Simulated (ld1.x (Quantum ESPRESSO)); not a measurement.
# Pseudopotential generation for Ba: TM, LDA (PW92)

Do these settings give a usable potential? It is generated, then checked for transferability, scattering, ghosts and hardness.

The numbers are computed with ld1.x (Quantum ESPRESSO) 7.5 (LDA (PW92), scalar-relativistic, spin-unpolarised reference atom).

## Step 1: Settings

The settings as typed:

```json
{
 "element": "barium (Ba, Z = 56)",
 "type": "norm-conserving Troullier–Martins (Kleinman–Bylander form)",
 "frozen core": "[Xe]",
 "valence charge": "2",
 "reference configuration": "5d0 6s2 6p0",
 "partial waves": "6p (bound, empty): rc 3.45 bohr; 5d (bound, empty): rc 2.85 bohr; 6s (bound): rc 3.05 bohr",
 "local potential": "the s channel",
 "core correction": "not asked for"
}
```

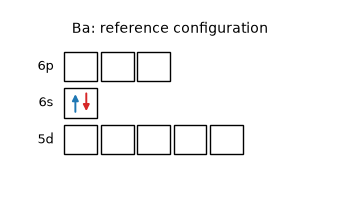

The outer shells as boxes. The arrows follow Hund's rule for the drawing; the calculation itself is spin-unpolarised.

## Step 2: The generation run

Contents of Ba.in:

```
 &input
   title='Ba', zed=56., rel=1, dft='PW', iswitch=3,
   config='[Xe] 5d0 6s2 6p0',
   nld=3, rlderiv=3.75, eminld=-2.0, emaxld=5.0, deld=0.02
 /
 &inputp
   pseudotype=2, tm=.true., lloc=0,
   nlcc=.false.,
   file_pseudopw='Ba.UPF', file_wfcaegen='ae.wfc', file_wfcncgen='nc.wfc', file_beta='beta', file_chi='chi'
 /
3
6P  2  1   0.00   0.00  3.45  3.45  0.0
5D  3  2   0.00   0.00  2.85  2.85  0.0
6S  1  0   2.00   0.00  3.05  3.05  0.0
 &test
   configts(1)='5d0 6s2 6p0'
 /
```

The run is started by

```sh
$ ld1.x < Ba.in > Ba.out
```

What the program wrote to Ba.out (without the banner and most projector matrices):

```text
     Program LD1 v.7.5
     --------------------------- All-electron run ----------------------------

     Ba
     scalar relativistic calculation

     atomic number is 56.00
     dft =PW   lsd =0 sic =0 latt =0  beta=0.20 tr2=1.0E-14
     Exchange-correlation= PW
                           (   1   4   0   0   0   0   0)
     mesh =1251 r(mesh) =  99.44933 a.u. xmin = -7.00 dx = 0.01250
     1 Ry =  13.60569312 eV, c = 137.03599908

     n l     nl                  e(Ry)          e(Ha)          e(eV)
     1 0     1S 1( 2.00)     -2735.6823     -1367.8412    -37220.8539
     2 0     2S 1( 2.00)      -432.4792      -216.2396     -5884.1792
     2 1     2P 1( 6.00)      -388.0109      -194.0055     -5279.1573
     3 0     3S 1( 2.00)       -91.2544       -45.6272     -1241.5790
     3 1     3P 1( 6.00)       -76.9970       -38.4985     -1047.5976
     4 0     4S 1( 2.00)       -17.8791        -8.9395      -243.2569
     4 1     4P 1( 6.00)       -13.2752        -6.6376      -180.6183
     3 2     3D 1(10.00)       -56.2332       -28.1166      -765.0914
     5 0     5S 1( 2.00)        -2.4846        -1.2423       -33.8049
     5 1     5P 1( 6.00)        -1.3822        -0.6911       -18.8051
     4 2     4D 1(10.00)        -6.5894        -3.2947       -89.6537
     5 2     5D 1( 0.00)        -0.1568        -0.0784        -2.1335
     6 0     6S 1( 2.00)        -0.2460        -0.1230        -3.3475
     6 1     6P 1( 0.00)        -0.0941        -0.0470        -1.2797

     final scf error:  4.1E-15 reached in  27 iterations

     Etot =  -16258.621398 Ry,   -8129.310699 Ha, -221209.813345 eV

     Ekin =   17160.008898 Ry,    8580.004449 Ha,  233473.815050 eV
     Encl =  -39353.487609 Ry,  -19676.743805 Ha, -535431.475733 eV
     Eh   =    6317.205423 Ry,    3158.602711 Ha,   85949.958378 eV
     Exc  =    -382.348109 Ry,    -191.174055 Ha,   -5202.111040 eV

     normalization and overlap integrals

     s(1S/1S) =  1.000000  <r> =   0.0256  <r2> =    0.0009  r(max) =   0.0164
     s(2S/2S) =  1.000000  <r> =   0.1098  <r2> =    0.0142  r(max) =   0.0930
     s(2P/2P) =  1.000000  <r> =   0.0962  <r2> =    0.0113  r(max) =   0.0742
     s(3S/3S) =  1.000000  <r> =   0.2924  <r2> =    0.0977  r(max) =   0.2657
     s(3P/3P) =  1.000000  <r> =   0.2903  <r2> =    0.0977  r(max) =   0.2624
     s(4S/4S) =  1.000000  <r> =   0.6742  <r2> =    0.5132  r(max) =   0.6217
     s(4P/4P) =  1.000000  <r> =   0.7160  <r2> =    0.5833  r(max) =   0.6535
     s(3D/3D) =  1.000000  <r> =   0.2667  <r2> =    0.0840  r(max) =   0.2148
     s(5S/5S) =  1.000000  <r> =   1.6352  <r2> =    3.0095  r(max) =   1.4728
     s(5P/5P) =  1.000000  <r> =   1.9215  <r2> =    4.1983  r(max) =   1.6689
     s(4D/4D) =  1.000000  <r> =   0.8010  <r2> =    0.7458  r(max) =   0.6957
     s(5D/5D) =  1.000000  <r> =   3.5274  <r2> =   15.1927  r(max) =   2.5210
     s(6S/6S) =  1.000000  <r> =   4.7205  <r2> =   25.2146  r(max) =   4.0538
     s(6P/6P) =  1.000000  <r> =   6.3602  <r2> =   46.0743  r(max) =   5.4040

     ------------------------ End of All-electron run ------------------------

     --------------------- Generating NC pseudopotential ---------------------

      Generating local pot.: lloc=0, matching radius rcloc =   3.0500

      Wfc   6P  rcut= 3.489  Using Troullier-Martins method

      Wfc   5D  rcut= 2.857  Using Troullier-Martins method

     ------------------- End of pseudopotential generation -------------------

     [... the all-electron block is printed once more ...]


     Computing logarithmic derivative in   3.73750
     Computing logarithmic derivative in   3.73750
     Computing the partial wave expansion
       no projector for channel:   0
     R is outside the sphere for l=    1 j= 0.00
     R is outside the sphere for l=    2 j= 0.00

     ---------------------- Testing the pseudopotential ----------------------

     Ba
     scalar relativistic calculation

     atomic number is 56.00   valence charge is  2.00
     dft =PW   lsd =0 sic =0 latt =0  beta=0.20 tr2=1.0E-14
     mesh =1251 r(mesh) =  99.44933 xmin = -7.00 dx = 0.01250

     n l     nl             e AE (Ry)        e PS (Ry)    De AE-PS (Ry)
     3 2     5D   1( 0.00)       -0.15681       -0.15681       -0.00000
     1 0     6S   1( 2.00)       -0.24604       -0.24604       -0.00000
     2 1     6P   1( 0.00)       -0.09405       -0.09405       -0.00000

     eps = 8.7E-15  iter = 14

     Etot =  -16258.621398 Ry,   -8129.310699 Ha, -221209.813345 eV
     Etotps =    -1.122594 Ry,      -0.561297 Ha,     -15.273669 eV

     Ekin =       0.279659 Ry,       0.139830 Ha,       3.804955 eV
     Encl =      -1.723079 Ry,      -0.861540 Ha,     -23.443690 eV
     Ehrt =       0.762599 Ry,       0.381299 Ha,      10.375684 eV
     Ecxc =      -0.441772 Ry,      -0.220886 Ha,      -6.010618 eV

     ---------------------- End of pseudopotential test ----------------------
```

Run time: 1.6 s. Hardware: 1 thread of Neoverse-V2, shared host. (Generation and the later configuration tests together.)

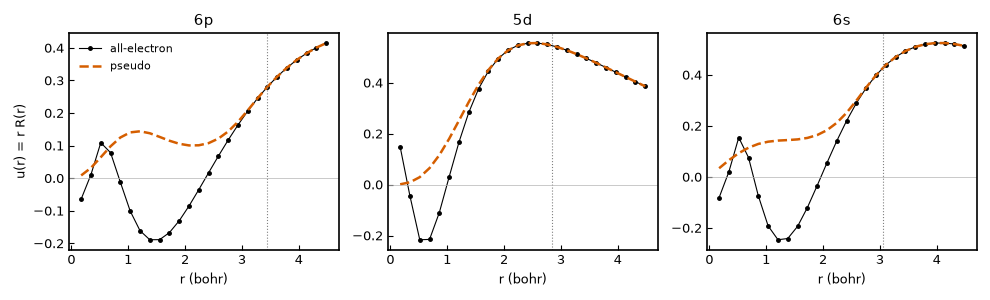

All-electron and pseudo partial waves (6p, 5d, 6s), with the matching radii dotted. The curves join 26 sampled radii, too few to resolve the innermost nodes.

[end of part 1 of 2]
